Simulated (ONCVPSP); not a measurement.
# Pseudopotential generation for gallium: ONCV, PBE

Do these settings give a usable potential? It is generated, then checked for transferability, scattering, ghosts and hardness.

Program: ONCVPSP 4.0.1.1 (patched build). Reference atom: PBE, scalar-relativistic, spherical and spin-unpolarised. All values are calculated.

## 1. The atom and the settings

The settings as typed:

| Item | Value |
| --- | --- |
| element | gallium (Ga, Z = 31) |
| type | optimised norm-conserving Vanderbilt (ONCV) |
| frozen core | [Ar] 3d10 |
| valence charge | 3 |
| reference configuration | 4s2 4p1 |
| partial waves | 4s: rc 2.05 bohr, ncon 3, nbas 6, qcut 2.5 1/bohr, 3 projectors, debl 3.6 Ha; 4p: rc 2.50 bohr, ncon 3, nbas 7, qcut 2.8 1/bohr, 1 projector; d scattering state at 0.43 Ha: rc 2.50 bohr, ncon 4, nbas 9, qcut 3.6 1/bohr, 2 projectors, debl 2.9 Ha |
| local potential | polynomial inside 1.50 bohr (lpopt 2, dvloc0 6 Ha) |
| core correction | not asked for |

## 2. Generation

Input file Ga.dat:

```
# ATOM AND REFERENCE CONFIGURATION
# atsym  z   nc   nv     iexc    psfile
  Ga 31.00    6    2        4      upf
#
#   n    l    f
    1    0    2.00
    2    0    2.00
    2    1    6.00
    3    0    2.00
    3    1    6.00
    3    2   10.00
    4    0    2.00
    4    1    1.00
#
# PSEUDOPOTENTIAL AND OPTIMIZATION
# lmax
    2
#
#   l,   rc,      ep,       ncon, nbas, qcut
    0    2.05    0.00    3    6    2.50
    1    2.50    0.00    3    7    2.80
    2    2.50    0.43    4    9    3.60
#
# LOCAL POTENTIAL
# lloc, lpopt,  rc(5),   dvloc0
    4    2    1.50    6.00
#
# VANDERBILT-KLEINMAN-BYLANDER PROJECTORs
# l, nproj, debl
    0    3    3.60
    1    1    3.40
    2    2    2.90
#
# MODEL CORE CHARGE
# icmod, fcfact, rcfact
    0    0.00    0.00
#
# LOG DERIVATIVE ANALYSIS
# epsh1, epsh2, depsh
   -2.00    5.00    0.02
#
# OUTPUT GRID
# rlmax, drl
    6.00    0.01
#
# TEST CONFIGURATIONS
# ncnf
    4
# nvcnf
#   n    l    f
    2
    4    0    2.00
    4    1    0.00
#
    2
    4    0    1.00
    4    1    0.00
#
    2
    4    0    2.00
    4    1    0.50
#
    2
    4    0    1.00
    4    1    1.00
#
```

The run is started by

```console
oncvpsp.x < Ga.dat > Ga.out
```

What the program wrote to Ga.out (without the consistency checks and plot data):

```text
ONCVPSP  (Optimized Norm-Conservinng Vanderbilt PSeudopotential)
scalar-relativistic version 4.0.1.1, modified

#   n    l    f        energy (Ha)
    1    0    2.00    -3.7594425E+02
    2    0    2.00    -4.6389588E+01
    2    1    6.00    -4.0381495E+01
    3    0    2.00    -5.4435284E+00
    3    1    6.00    -3.6330117E+00
    3    2   10.00    -7.0391502E-01
    4    0    2.00    -3.2885947E-01
    4    1    1.00    -9.4783800E-02

Reference configufation results
  iterations    31
  all-electron total energy (Ha)   -1.94393780D+03

Begin loop to  construct optimized pseudo wave functions
and semi-local pseudopoentials for all angular momenta

   Wellstate for l =  0  n =  6
     eigenvalue =   3.2711
     asymptotic potential =   3.7711
     half-point radius =  3.2259

   Wellstate for l =  0  n =  8
     eigenvalue =   6.8711
     asymptotic potential =   7.3711
     half-point radius =  3.6759

Calculating optimized projector #   1

 for l=   0

    Fraction of norm inside rc  0.429446
    Optimizing pswf for qcut=   2.51 a_B^-1,  ecut=   3.15 Ha
    Residual kinetic energy error=  8.86D-03 Ha

    Energy error per electron        Cutoff
         Ha          eV             Ha
         0.01000     0.27211        2.95
         0.00100     0.02721       17.62
         0.00010     0.00272       30.15
         0.00001     0.00027       62.66

Calculating optimized projector #   2

 for l=   0

    Fraction of norm inside rc  0.158240
    Optimizing pswf for qcut=   2.51 a_B^-1,  ecut=   3.15 Ha
    Residual kinetic energy error=  2.25D-01 Ha

    Energy error per electron        Cutoff
         Ha          eV             Ha
         0.01000     0.27211       14.19
         0.00100     0.02721       29.01
         0.00010     0.00272       42.33
         0.00001     0.00027       73.29

Calculating optimized projector #   3

 for l=   0

    Fraction of norm inside rc  0.103174
    Optimizing pswf for qcut=   2.51 a_B^-1,  ecut=   3.15 Ha
    Residual kinetic energy error=  1.25D+00 Ha

    Energy error per electron        Cutoff
         Ha          eV             Ha
         0.01000     0.27211       16.33
         0.00100     0.02721       29.37
         0.00010     0.00272       56.69

Calculating optimized projector #   1

 for l=   1

    Fraction of norm inside rc  0.310403
    Optimizing pswf for qcut=   2.80 a_B^-1,  ecut=   3.91 Ha
    Residual kinetic energy error=  6.13D-05 Ha

    Energy error per electron        Cutoff
         Ha          eV             Ha
         0.01000     0.27211        1.32
         0.00100     0.02721        2.16
         0.00010     0.00272        2.99
         0.00001     0.00027       23.43

   Wellstate for l =  2  n =  4
     eigenvalue =   0.4300
     asymptotic potential =   0.9300
     half-point radius =  3.9301

   Wellstate for l =  2  n =  7
     eigenvalue =   3.3300
     asymptotic potential =   3.8300
     half-point radius =  4.7936

Calculating optimized projector #   1

 for l=   2

    Fraction of norm inside rc  0.297371
    Optimizing pswf for qcut=   3.60 a_B^-1,  ecut=   6.48 Ha
    Residual kinetic energy error=  6.28D-04 Ha

    Energy error per electron        Cutoff
         Ha          eV             Ha
         0.01000     0.27211        2.21
         0.00100     0.02721        5.80
         0.00010     0.00272       31.60
         0.00001     0.00027       49.66

Calculating optimized projector #   2

 for l=   2

    Fraction of norm inside rc  0.155532
    Optimizing pswf for qcut=   3.60 a_B^-1,  ecut=   6.48 Ha
    Residual kinetic energy error=  6.25D-03 Ha

    Energy error per electron        Cutoff
         Ha          eV             Ha
         0.01000     0.27211        6.01
         0.00100     0.02721       38.95
         0.00010     0.00272       61.97
         0.00001     0.00027       77.09

Construct Vanderbilt / Kleinmman-Bylander projectors

B matrix Hermiticity error, ll=   0
   1   2   -1.9362E-04
   1   3   -1.6521E-04
   2   3   -2.3697E-04

  Orthonormal projector coefficients  7.8546E+00  3.2204E+00 -6.6573E-01

B matrix Hermiticity error, ll=   2
   1   2    9.0909E-05

  Orthonormal projector coefficients -5.6570E+00  5.8730E-01

Pseudoatom total energy   -2.100485

Diagnostic tests using Vanderbilt-Kleinman-Bylander pseudopotentials
  1 or more projectors used as specified by nproj input data

   l    rcore       rmatch      e in        delta e   norm test  slope test

   0   2.0541891   2.1165588  -0.3288595   0.0000572   1.0000758   1.0008295
   0   2.0541891   2.1165588   3.2711405   0.0002327   1.0001523   1.0001523
   0   2.0541891   2.1165588   6.8711405   0.0002417   1.0004797   1.0004797

   1   2.5024983   2.5784796  -0.0947838   0.0000124   1.0000407   1.0037815

   2   2.5024983   2.5784796   0.4300000   0.0000034   0.9999884   0.9999884
   2   2.5024983   2.5784796   3.3300000   0.0000460   1.0000047   1.0000047

 Testing for bound ghosts
   n   l    E NL Schr. Eq   E Basis Diag.   E Cutoff

   1   0       -0.328802       -0.325982     44.30

       1                      -29.372465     24.42  WARNING - GHOST(-)
   2   1       -0.094771       -0.087260     24.42

 Testing for highly-localized positive-energy ghosts
       l    <radius>/rc     E Basis Diag.   E Cutoff

       0        0.887496       16.940435     44.30  WARNING - GHOST(+)

Test configuration 0

   n   l     f        eae           eps        diff
   1   0  2.0000 -375.94425129
   2   0  2.0000  -46.38958798
   2   1  6.0000  -40.38149478
   3   0  2.0000   -5.44352838
   3   1  6.0000   -3.63301169
   3   2 10.0000   -0.70391502
   4   0  2.0000   -0.32885947   -0.32880228    5.72D-05
   4   1  1.0000   -0.09478380   -0.09477137    1.24D-05

    Total energies and differences
      AE_ref= -1.94393780D+03  AE_tst= -1.94393780D+03  dif=  0.00D+00
      PS_ref= -2.10048497D+00  PS_tst= -2.10048497D+00  dif=  0.00D+00
      PSP excitation error=  0.00D+00

Test configuration 1

   n   l     f        eae           eps        diff
   1   0  2.0000 -376.25088414
   2   0  2.0000  -46.69347132
   2   1  6.0000  -40.68571976
   3   0  2.0000   -5.74784119
   3   1  6.0000   -3.93746457
   3   2 10.0000   -1.00775638
   4   0  2.0000   -0.60019325   -0.60058717   -3.94D-04

    Total energies and differences
      AE_ref= -1.94393780D+03  AE_tst= -1.94372876D+03  dif=  2.09D-01
      PS_ref= -2.10048497D+00  PS_tst= -1.89173315D+00  dif=  2.09D-01
      PSP excitation error=  2.85D-04

Test configuration 2

   n   l     f        eae           eps        diff
   1   0  2.0000 -376.70002363
   2   0  2.0000  -47.13262576
   2   1  6.0000  -41.12570041
   3   0  2.0000   -6.19075951
   3   1  6.0000   -4.38038008
   3   2 10.0000   -1.44638641
   4   0  1.0000   -0.95804225   -0.95328941    4.75D-03

    Total energies and differences
      AE_ref= -1.94393780D+03  AE_tst= -1.94295231D+03  dif=  9.85D-01
      PS_ref= -2.10048497D+00  PS_tst= -1.11596411D+00  dif=  9.85D-01
      PSP excitation error=  9.70D-04

Test configuration 3

   n   l     f        eae           eps        diff
   1   0  2.0000 -376.08603799
   2   0  2.0000  -46.53045542
   2   1  6.0000  -40.52248217
   3   0  2.0000   -5.58454472
   3   1  6.0000   -3.77408849
   3   2 10.0000   -0.84483076
   4   0  2.0000   -0.45671221   -0.45689953   -1.87D-04
   4   1  0.5000   -0.20660640   -0.20634471    2.62D-04

    Total energies and differences
      AE_ref= -1.94393780D+03  AE_tst= -1.94386319D+03  dif=  7.46D-02
      PS_ref= -2.10048497D+00  PS_tst= -2.02592667D+00  dif=  7.46D-02
      PSP excitation error=  5.38D-05

Test configuration 4

   n   l     f        eae           eps        diff
   1   0  2.0000 -376.32065050
   2   0  2.0000  -46.75986497
   2   1  6.0000  -40.75221099
   3   0  2.0000   -5.81717299
   3   1  6.0000   -4.00670842
   3   2 10.0000   -1.07488577
   4   0  1.0000   -0.64029182   -0.64024966    4.22D-05
   4   1  1.0000   -0.36536893   -0.36591842   -5.49D-04

    Total energies and differences
      AE_ref= -1.94393780D+03  AE_tst= -1.94345782D+03  dif=  4.80D-01
      PS_ref= -2.10048497D+00  PS_tst= -1.62030415D+00  dif=  4.80D-01
      PSP excitation error= -2.03D-04
```

It took 4.9 s on 1 thread of Neoverse-N1, shared host.

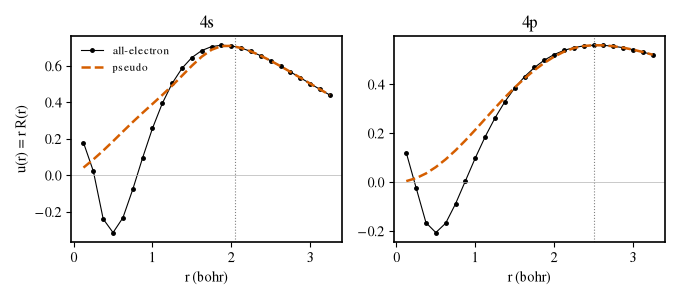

Bound waves of the atom and their pseudo partners (4s, 4p), with the matching radii dotted. The curves join 26 sampled radii, too few to resolve the innermost nodes.

## 3. Transferability, from the output's test configurations

Excitation and ionisation energies from 4s2 4p1, with the error of the potential.

| valence configuration | charge | ΔE all-electron (eV) | error AE − PS (meV) |
| --- | --- | --- | --- |
| 4s2 4p0 | +1 | 5.688 | +7.8 |
| 4s1 4p0 | +2 | 26.817 | +26 |
| 4s2 4p0.5 | +0.5 | 2.030 | +1.5 |
| 4s1 4p1 | +1 | 13.061 | -5.5 |

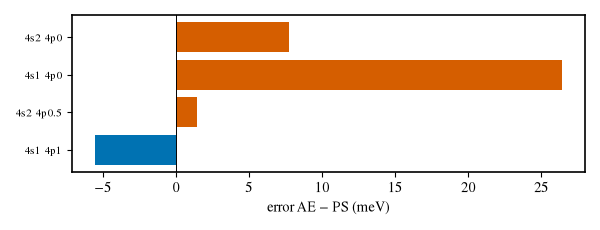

Error of the potential in each test configuration.

## 4. Does it scatter like the atom?

Taken from the files of the generation run. The phase is arctan(r·R′/R) of the radial function R, unwrapped, with energies in Ha. A pole is an energy at which the radial function vanishes at the test radius. The pseudo phase is shifted by a multiple of π to meet the all-electron one at the reference energy. Levels narrower than the energy grid can be missing from the poles. The last column is the largest difference on the grid between −0.5 and +0.5 Ha.

| channel | radius (bohr) | reference (Ha) | poles AE | poles PS | window around the reference with phases within 0.05 rad (Ha) | largest difference near zero (rad) |
| --- | --- | --- | --- | --- | --- | --- |
| s | 2.08 | -0.33 | 1.10 | 1.10 | the whole range | 0.000 |
| p | 2.53 | -0.09 | 0.85, 4.84 | 0.85 | below 1.9 | 0.002 |
| d | 2.53 | 0.43 | -0.68, 1.87 | 1.78, 4.56 | -0.3 to 3.6 | 0.056 |

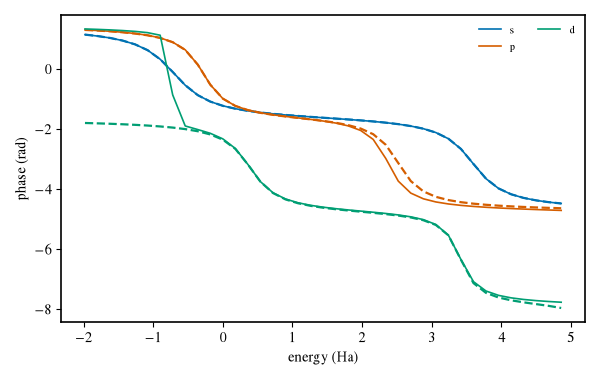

All-electron (solid) and pseudo (dashed) phases against energy.

## 5. Plane-wave cutoff and ghosts

From the same output: the cutoffs (Ha) at which the residual kinetic energy of the hardest occupied pseudo-wave falls to 1 and 0.1 mHa per electron are 18 Ha and 30 Ha.

The program's own ghost test: GHOST(-) flagged for p at -799.3 eV; GHOST(+) flagged for s at 461.0 eV.

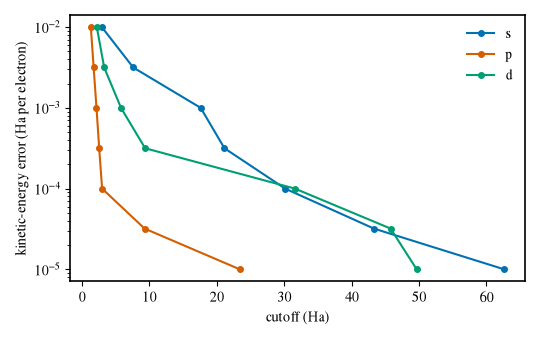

Convergence profile of the first projector's wave in each channel.

## 6. Outcome

| quantity | value |
| --- | --- |
| cutoffs for 1 and 0.1 mHa per electron, occupied waves | 18 Ha and 30 Ha |
| bound ghosts | p at -799.27 eV |
| GHOST(+) flags | s at 461 eV |
| largest test error (AE − PS) | +26 meV, for 4s1 4p0 |
| largest phase difference near zero energy, channels read | 0.056 rad |

What this shows: It has a bound ghost (p), a state that the atom doesn't have, and that rules the file out. By total energies transferability is fair: the largest error is 26 meV on 26.8 eV, for 4s1 4p0. The potential is of middling hardness: the looser tolerance needs 18 Ha. At the looser tolerance the 4s wave is the slowest; 4p needs 2 Ha. Of the channels read, d scatters worst near zero energy, by up to 0.06 rad. The program also flags highly localised states, GHOST(+) (s). All of this concerns the isolated atom, not yet a solid.
